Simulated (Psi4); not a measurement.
**Single-point calculation, with input and output: B$_{2}$H$_{4}$F**

The run: single-point calculation of B$_{2}$H$_{4}$F, multiplicity 2. Method and program: MP3/aug-cc-pVDZ, UHF (Psi4 1.11).

The geometry comes from this level: GFN2-xTB.

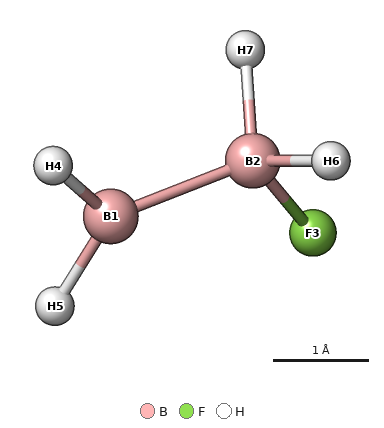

Figure 1. The input geometry (ball-and-stick view, seen at a tilt; atoms are numbered from 1 in the order of the input). Bond lengths as drawn: B–B 1.68 Å, B–F 1.48 Å and B–H 1.19 to 1.24 Å.

## Input file (b2fh4.json)
```
{
 "schema_name": "qcschema_input",
 "schema_version": 1,
 "molecule": {
  "schema_name": "qcschema_molecule",
  "schema_version": 2,
  "symbols": ["B", "B", "F", "H", "H", "H", "H"],
  "geometry": [-1.05350342, -1.03383137, -1.14630787, 0.69704438, 0.74120728, 0.82157733, 3.46520969, 0.41022175, 0.56502811, -3.31250092, -0.92262099, -1.11289751, -0.31273078, -2.50222416, -2.69159361, 0.21163043, 0.28419591, 3.0601469, 0.30483172, 3.02307047, 0.50406555],
  "molecular_charge": 0,
  "molecular_multiplicity": 2,
  "fix_symmetry": "c1",
  "fix_com": true,
  "fix_orientation": true
 },
 "driver": "energy",
 "model": {
  "method": "mp3",
  "basis": "aug-cc-pVDZ"
 },
 "keywords": {
  "reference": "uhf",
  "puream": true,
  "e_convergence": 1e-09,
  "d_convergence": 1e-08,
  "scf_type": "pk",
  "num_frozen_docc": 3,
  "maxiter": 200,
  "mp_type": "conv"
 }
}
```

Launched with:
```bash
psi4 --qcschema b2fh4.json -n 1 --memory 1600MB
```

## Log
```
Psi4 1.11 release

   => Loading Basis Set <=

    Name: AUG-CC-PVDZ
    Role: ORBITAL
    Keyword: BASIS

         ---------------------------------------------------------
                                   SCF
                              UHF Reference
                        1 Threads,   1525 MiB Core
         ---------------------------------------------------------

  ==> Geometry <==

    Molecular point group: c1
    Full point group: C1

    Geometry (in Bohr), charge = 0, multiplicity = 2:

       Center              X                  Y                   Z               Mass
    ------------   -----------------  -----------------  -----------------  -----------------
         B           -1.053503420000    -1.033831370000    -1.146307870000    11.009305360000
         B            0.697044380000     0.741207280000     0.821577330000    11.009305360000
         F            3.465209690000     0.410221750000     0.565028110000    18.998403162730
         H           -3.312500920000    -0.922620990000    -1.112897510000     1.007825032230
         H           -0.312730780000    -2.502224160000    -2.691593610000     1.007825032230
         H            0.211630430000     0.284195910000     3.060146900000     1.007825032230
         H            0.304831720000     3.023070470000     0.504065550000     1.007825032230

  Running in c1 symmetry.

  Rotational constants: A =      1.12158  B =      0.20471  C =      0.18046 [cm^-1]
  Rotational constants: A =  33624.15568  B =   6137.07145  C =   5410.01907 [MHz]
  Nuclear repulsion =   54.246339671864014

  Charge       = 0
  Multiplicity = 2
  Electrons    = 23
  Nalpha       = 12
  Nbeta        = 11

  ==> Algorithm <==

  SCF Algorithm Type is PK.
  DIIS enabled.
  MOM disabled.
  Fractional occupation disabled.
  Guess Type is SAD.
  Energy threshold   = 1.00e-09
  Density threshold  = 1.00e-08
  Integral threshold = 1.00e-12

  ==> Primary Basis <==

  Basis Set: AUG-CC-PVDZ
    Blend: AUG-CC-PVDZ
    Number of shells: 47
    Number of basis functions: 105
    Number of Cartesian functions: 111
    Spherical Harmonics?: true
    Max angular momentum: 2

  ==> Integral Setup <==

  Using in-core PK algorithm.
   Calculation information:
      Number of atoms:                   7
      Number of AO shells:              47
      Number of primitives:            103
      Number of atomic orbitals:       111
      Number of basis functions:       105

      Integral cutoff                 1.00e-12
      Number of threads:                 1

  Performing in-core PK
  Using 30974790 doubles for integral storage.
  We computed 635202 shell quartets total.
  Whereas there are 636756 unique shell quartets.

  ==> DiskJK: Disk-Based J/K Matrices <==

    J tasked:                  Yes
    K tasked:                  Yes
    wK tasked:                  No
    Memory [MiB]:             1144
    Schwarz Cutoff:          1E-12

  Minimum eigenvalue in the overlap matrix is 8.4630898057E-05.
  Reciprocal condition number of the overlap matrix is 8.8567081028E-06.
    Using symmetric orthogonalization.

  ==> Pre-Iterations <==

  SCF Guess: Superposition of Atomic Densities via on-the-fly atomic UHF (no occupation information).

   -------------------------
    Irrep   Nso     Nmo
   -------------------------
     A        105     105
   -------------------------
    Total     105     105
   -------------------------

  ==> Iterations <==

                        Total Energy        Delta E     RMS |[F,P]|

   @UHF iter SAD:  -149.89266533136509   -1.49893e+02   0.00000e+00
   @UHF iter   1:  -150.96831402629607   -1.07565e+00   2.94417e-03 ADIIS/DIIS
   @UHF iter   2:  -151.01944804716885   -5.11340e-02   1.87801e-03 ADIIS/DIIS
   @UHF iter   3:  -151.03409054386796   -1.46425e-02   4.33554e-04 ADIIS/DIIS
   @UHF iter   4:  -151.03695101321330   -2.86047e-03   1.32609e-04 ADIIS/DIIS
   @UHF iter   5:  -151.03740651964321   -4.55506e-04   6.97665e-05 DIIS
   @UHF iter   6:  -151.03756383138554   -1.57312e-04   3.35560e-05 DIIS
   @UHF iter   7:  -151.03761334352973   -4.95121e-05   1.49973e-05 DIIS
   @UHF iter   8:  -151.03762406322986   -1.07197e-05   6.10220e-06 DIIS
   @UHF iter   9:  -151.03762574968087   -1.68645e-06   2.85538e-06 DIIS
   @UHF iter  10:  -151.03762612686899   -3.77188e-07   1.17862e-06 DIIS
   @UHF iter  11:  -151.03762618763312   -6.07641e-08   4.84386e-07 DIIS
   @UHF iter  12:  -151.03762619720382   -9.57070e-09   1.99916e-07 DIIS
   @UHF iter  13:  -151.03762619878736   -1.58354e-09   9.07890e-08 DIIS
   @UHF iter  14:  -151.03762619907596   -2.88594e-10   4.09713e-08 DIIS
   @UHF iter  15:  -151.03762619914116   -6.51994e-11   1.78778e-08 DIIS
   @UHF iter  16:  -151.03762619915369   -1.25340e-11   9.61645e-09 DIIS
  Energy and wave function converged.

  ==> Post-Iterations <==

   @Spin Contamination Metric:   1.074801276E-02
   @S^2 Expected:                7.500000000E-01
   @S^2 Observed:                7.607480128E-01
   @S   Expected:                5.000000000E-01
   @S   Observed:                5.000000000E-01

    Orbital Energies [Eh]
    ---------------------

    Alpha Occupied:

       1A    -26.261346     2A     -7.713661     3A     -7.655619
       4A     -1.538590     5A     -0.844393     6A     -0.715873
       7A     -0.642482     8A     -0.631858     9A     -0.612140
      10A     -0.540821    11A     -0.499374    12A     -0.471127

    Alpha Virtual:

      13A      0.014166    14A      0.032379    15A      0.045932
      16A      0.051704    17A      0.065225    18A      0.071852
      19A      0.074677    20A      0.084841    21A      0.090324
      22A      0.106156    23A      0.123923    24A      0.142400
      25A      0.162851    26A      0.204118    27A      0.241536
      28A      0.256010    29A      0.257826    30A      0.273149
      31A      0.274256    32A      0.278087    33A      0.309473
      34A      0.322239    35A      0.328715    36A      0.356639
      37A      0.370126    38A      0.375928    39A      0.381346
      40A      0.411968    41A      0.416075    42A      0.446563
      43A      0.459988    44A      0.481342    45A      0.490177
      46A      0.496373    47A      0.523401    48A      0.523625
      49A      0.557910    50A      0.563445    51A      0.597254
      52A      0.604687    53A      0.613069    54A      0.625566
      55A      0.635298    56A      0.688591    57A      0.693529
      58A      0.724096    59A      0.764694    60A      0.805402
      61A      0.812355    62A      0.818425    63A      0.868188
      64A      0.983668    65A      0.993157    66A      1.055968
      67A      1.057931    68A      1.197160    69A      1.213322
      70A      1.215241    71A      1.234385    72A      1.311931
      73A      1.330044    74A      1.434411    75A      1.483267
      76A      1.489453    77A      1.587813    78A      1.619614
      79A      1.643840    80A      1.715821    81A      1.760004
      82A      1.778941    83A      1.805664    84A      1.897226
      85A      1.905848    86A      1.974427    87A      1.979405
      88A      2.055890    89A      2.127945    90A      2.169247
      91A      2.221300    92A      2.376037    93A      2.392332
      94A      2.426428    95A      2.474820    96A      2.561544
      97A      2.571047    98A      2.686484    99A      2.735683
     100A      3.240028   101A      4.998029   102A      5.000135
     103A      5.095550   104A      5.102065   105A      5.169721

    Beta Occupied:

       1A    -26.255820     2A     -7.700284     3A     -7.649837
       4A     -1.523428     5A     -0.762179     6A     -0.689483
       7A     -0.625083     8A     -0.597003     9A     -0.560596
      10A     -0.521601    11A     -0.446116

    Beta Virtual:

      12A     -0.065209    13A      0.023833    14A      0.033891
      15A      0.047158    16A      0.051857    17A      0.067634
      18A      0.073316    19A      0.075445    20A      0.090598
      21A      0.091413    22A      0.106628    23A      0.125551
      24A      0.143399    25A      0.165115    26A      0.211031
      27A      0.247384    28A      0.257394    29A      0.263635
      30A      0.283262    31A      0.284676    32A      0.290026
      33A      0.315196    34A      0.322704    35A      0.339138
      36A      0.358488    37A      0.376301    38A      0.376966
      39A      0.385221    40A      0.416494    41A      0.418749
      42A      0.450142    43A      0.464321    44A      0.495016
      45A      0.497128    46A      0.509462    47A      0.526401
      48A      0.531483    49A      0.562717    50A      0.570668
      51A      0.610426    52A      0.621654    53A      0.623311
      54A      0.634329    55A      0.636925    56A      0.695046
      57A      0.697101    58A      0.731102    59A      0.778932
      60A      0.826455    61A      0.828889    62A      0.840616
      63A      0.893294    64A      1.005598    65A      1.007531
      66A      1.064941    67A      1.071824    68A      1.214245
      69A      1.220338    70A      1.227128    71A      1.244091
      72A      1.324072    73A      1.343088    74A      1.445372
      75A      1.487916    76A      1.507795    77A      1.615160
      78A      1.628289    79A      1.645605    80A      1.722882
      81A      1.775104    82A      1.788358    83A      1.816721
      84A      1.900577    85A      1.916302    86A      1.981883
      87A      1.995198    88A      2.060172    89A      2.134843
      90A      2.181228    91A      2.231856    92A      2.382561
      93A      2.399655    94A      2.435580    95A      2.483943
      96A      2.571987    97A      2.579687    98A      2.695986
      99A      2.742919   100A      3.245351   101A      5.009115
     102A      5.010822   103A      5.097194   104A      5.112772
     105A      5.174212

    Final Occupation by Irrep:
              A
    DOCC [    11 ]
    SOCC [     1 ]
    NA   [    12 ]
    NB   [    11 ]

  @UHF Final Energy:  -151.03762619915369

   => Energetics <=

    Nuclear Repulsion Energy =             54.2463396718640141
    One-Electron Energy =                -315.1092179170345844
    Two-Electron Energy =                 109.8252520460168853
    Total Energy =                       -151.0376261991536921

  UHF NO Occupations:
  HONO-2 :   10  A 1.9991383
  HONO-1 :   11  A 1.9969229
  HONO-0 :   12  A 1.0000000
  LUNO+0 :   13  A 0.0030771
  LUNO+1 :   14  A 0.0008617
  LUNO+2 :   15  A 0.0007428
  LUNO+3 :   16  A 0.0005117

Computation Completed

Properties will be evaluated at   0.000000,   0.000000,   0.000000 [a0]

Properties computed using the SCF density matrix

 Multipole Moments:

 ------------------------------------------------------------------------------------
     Multipole            Electronic (a.u.)      Nuclear  (a.u.)        Total (a.u.)
 ------------------------------------------------------------------------------------

 L = 1.  Multiply by 2.5417464519 to convert [e a0] to [Debye]
 Dipole X            :        -27.4878500           26.2958225           -1.1920275
 Dipole Y            :         -2.4885952            2.1112965           -0.3772987
 Dipole Z            :         -3.6689758            3.2213216           -0.4476542
 Magnitude           :                                                    1.3280354

 ------------------------------------------------------------------------------------

	total time  =          5 seconds =       0.08 minutes
 MINTS: Wrapper to libmints.

   Calculation information:
      Number of threads:                 1
      Number of atoms:                   7
      Number of AO shells:              47
      Number of SO shells:              47
      Number of primitives:            103
      Number of atomic orbitals:       111
      Number of basis functions:       105

      Number of irreps:                  1
      Integral cutoff                 1.00e-12
      Number of functions per irrep: [ 105 ]

 OEINTS: Overlap, kinetic, potential, dipole, and quadrupole integrals
         stored in file 35.

      Computing two-electron integrals...done
      Computed 15301324 non-zero two-electron integrals.
        Stored in file 33.

  Module OCC Options:
  ----------------------------------------------------------------------------
  ACTIVE                        => (empty)
  BASIS_RELATIVISTIC            => (empty)
  BENCH                         => (empty)
  CACHELEVEL                    => (empty)
  CCL_ENERGY                    => (empty)
  CC_MAXITER                    => (empty)
  CC_TYPE                       => (empty)
  CEPA_OS_SCALE                 => (empty)
  CEPA_SOS_SCALE                => (empty)
  CEPA_SS_SCALE                 => (empty)
  CEPA_TYPE                     => (empty)
  CI_TYPE                       => (empty)
  CUBEPROP_BASIS_FUNCTIONS      => (empty)
  CUBEPROP_FILEPATH             => (empty)
  CUBEPROP_ISOCONTOUR_THRESHOLD => (empty)
  CUBEPROP_ORBITALS             => (empty)
  CUBEPROP_TASKS                => (empty)
  CUBIC_BASIS_TOLERANCE         => (empty)
  CUBIC_BLOCK_MAX_POINTS        => (empty)
  CUBIC_GRID_OVERAGE            => (empty)
  CUBIC_GRID_SPACING            => (empty)
  CUTOFF                        => (empty)
  DDX                           => (empty)
  DEBUG                         => (empty)
  DERTYPE                       => (empty)
  DF_BASIS_CC                   => (empty)
  DIE_IF_NOT_CONVERGED          => (empty)
  DIIS_MAX_VECS                 => (empty)
  DIIS_MIN_VECS                 => (empty)
  DKH_ORDER                     => (empty)
  DOCC                          => (empty)
  DO_DIIS                       => (empty)
  DO_LEVEL_SHIFT                => (empty)
  DO_SCS                        => (empty)
  DO_SOS                        => (empty)
  E3_SCALE                      => (empty)
  EA_POLES                      => (empty)
  EKT_EA                        => (empty)
  EKT_IP                        => (empty)
  EP_EA_POLES                   => (empty)
  EP_IP_POLES                   => (empty)
  EP_MAXITER                    => (empty)
  EXTERNAL_POTENTIAL_SYMMETRY   => (empty)
  E_CONVERGENCE                 => 1e-09           !
  FREEZE_CORE                   => (empty)
  FREEZE_CORE_POLICY            => (empty)
  FROZEN_DOCC                   => (empty)
  FROZEN_UOCC                   => (empty)
  INTEGRAL_PACKAGE              => (empty)
  IP_POLES                      => (empty)
  LEVEL_SHIFT                   => (empty)
  LITERAL_CFOUR                 => (empty)
  LS_THC_BASIS_TOLERANCE        => (empty)
  LS_THC_DF                     => (empty)
  LS_THC_PRUNING_SCHEME         => (empty)
  LS_THC_RADIAL_POINTS          => (empty)
  LS_THC_SPHERICAL_POINTS       => (empty)
  LS_THC_S_EPSILON              => (empty)
  LS_THC_WEIGHTS_TOLERANCE      => (empty)
  MAT_NUM_COLUMN_PRINT          => (empty)
  MAX_MOGRAD_CONVERGENCE        => (empty)
  MAX_RADIAL_MOMENT             => (empty)
  MBIS_D_CONVERGENCE            => (empty)
  MBIS_MAXITER                  => (empty)
  MBIS_PRUNING_SCHEME           => (empty)
  MBIS_RADIAL_POINTS            => (empty)
  MBIS_SPHERICAL_POINTS         => (empty)
  MOGRAD_DAMPING                => (empty)
  MOLDEN_WITH_VIRTUAL           => (empty)
  MO_MAXITER                    => (empty)
  MO_READ                       => (empty)
  MO_STEP_MAX                   => (empty)
  MO_WRITE                      => (empty)
  MP2_OS_SCALE                  => (empty)
  MP2_SOS_SCALE                 => (empty)
  MP2_SOS_SCALE2                => (empty)
  MP2_SS_SCALE                  => (empty)
  MP2_TYPE                      => (empty)
  MP_TYPE                       => CONV            !
  NAT_ORBS                      => (empty)
  NUM_FROZEN_DOCC               => 3               !
  NUM_FROZEN_UOCC               => (empty)
  NUM_GPUS                      => (empty)
  OCC_ORBS_PRINT                => (empty)
  OEPROP                        => (empty)
  OPT_METHOD                    => (empty)
  ORBITAL_OPTIMIZER_PACKAGE     => (empty)
  ORB_OPT                       => FALSE           !
  ORB_RESP_SOLVER               => (empty)
  ORTH_TYPE                     => (empty)
  OS_SCALE                      => (empty)
  PARENT_SYMMETRY               => (empty)
  PCG_BETA_TYPE                 => (empty)
  PCG_CONVERGENCE               => (empty)
  PCG_MAXITER                   => (empty)
  PCM                           => (empty)
  PE                            => (empty)
  PRINT                         => (empty)
  PRINT_NOONS                   => (empty)
  PROPERTIES                    => (empty)
  PROPERTIES_ORIGIN             => (empty)
  PUREAM                        => TRUE            !
  QC_MODULE                     => (empty)
  RAS1                          => (empty)
  RAS2                          => (empty)
  RAS3                          => (empty)
  RAS4                          => (empty)
  RELATIVISTIC                  => (empty)
  RELAXED                       => (empty)
  REMP_A                        => (empty)
  RESTRICTED_DOCC               => (empty)
  RESTRICTED_UOCC               => (empty)
  RMS_MOGRAD_CONVERGENCE        => (empty)
  R_CONVERGENCE                 => (empty)
  SCF_TYPE                      => PK              !
  SCREENING                     => (empty)
  SCS_TYPE                      => (empty)
  SOCC                          => (empty)
  SOS_TYPE                      => (empty)
  SPIN_SCALE_TYPE               => NONE            !
  SS_SCALE                      => (empty)
  SYMMETRIZE                    => (empty)
  TPDM_ABCD_TYPE                => (empty)
  WFN                           => (empty)
  WFN_TYPE                      => OMP3            !
  WRITER_FILE_LABEL             => (empty)
  ZORA_BASIS_TOLERANCE          => (empty)
  ZORA_NR_DEBUG                 => (empty)
  ZORA_PRUNING_SCHEME           => (empty)
  ZORA_RADIAL_POINTS            => (empty)
  ZORA_SPHERICAL_POINTS         => (empty)

 ==============================================================================
 ==============================================================================
 ==============================================================================

                             MP3

 ==============================================================================
 ==============================================================================
 ==============================================================================

	MO spaces per irreps...

	IRREP   FC   AOCC  BOCC  AVIR    BVIR  FV
	==========================================
	   A     3     9     8    93     94     0
	==========================================

	Computing MP2 energy using SCF MOs (Canonical MP2)...
	==============================================================================
	Nuclear Repulsion Energy (a.u.)    :    54.24633967186401
	SCF Energy (a.u.)                  :  -151.03762619915369
	REF Energy (a.u.)                  :  -151.03762619915369
	Alpha-Alpha Contribution (a.u.)    :    -0.04610355019497
	Alpha-Beta Contribution (a.u.)     :    -0.30266020448230
	Beta-Beta Contribution (a.u.)      :    -0.04313949797751
	Scaled_SS Correlation Energy (a.u.):    -0.02974768272416
	Scaled_OS Correlation Energy (a.u.):    -0.36319224537876
	SCS-MP2 Total Energy (a.u.)        :  -151.43056612725661
	SOS-MP2 Total Energy (a.u.)        :  -151.43108446498067
	SCSN-MP2 Total Energy (a.u.)       :  -151.19469396393725
	SCS-MP2-VDW Total Energy (a.u.)    :  -151.46965278497728
	SOS-PI-MP2 Total Energy (a.u.)     :  -151.46135048542891
	MP2 Correlation Energy (a.u.)      :    -0.39190325265478
	MP2 Total Energy (a.u.)            :  -151.42952945180846
	==============================================================================

	Computing MP3 energy using SCF MOs (Canonical MP3)...
	==============================================================================
	Nuclear Repulsion Energy (a.u.)    :    54.24633967186401
	SCF Energy (a.u.)                  :  -151.03762619915369
	REF Energy (a.u.)                  :  -151.03762619915369
	Alpha-Alpha Contribution (a.u.)    :    -0.04403050445033
	Alpha-Beta Contribution (a.u.)     :    -0.33236106838188
	Beta-Beta Contribution (a.u.)      :    -0.04001819186312
	MP2.5 Correlation Energy (a.u.)    :    -0.40415650867506
	MP2.5 Total Energy (a.u.)          :  -151.44178270782874
	SCS-MP3 Total Energy (a.u.)        :  -151.43669275526676
	3rd Order Energy (a.u.)            :    -0.02450651204057
	MP3 Correlation Energy (a.u.)      :    -0.41640976469533
	MP3 Total Energy (a.u.)            :  -151.45403596384904
	==============================================================================

	total time  =         25 seconds =       0.42 minutes

    Psi4 run time: 0:00:32.01
```

## Key numbers

- outcome: converged
- total energy: −151.454036 hartree
- SCF energy: −151.037626 hartree
- MP2 energy: −151.429529 hartree
- correlation energy: −0.416410 hartree
- basis functions: 105
- ⟨S²⟩: 0.761
- hardware: 1 thread of Intel Xeon (Sapphire Rapids), 64 GiB of memory available, shared host
- wall time: 34 s
- peak memory: 1.4 GiB
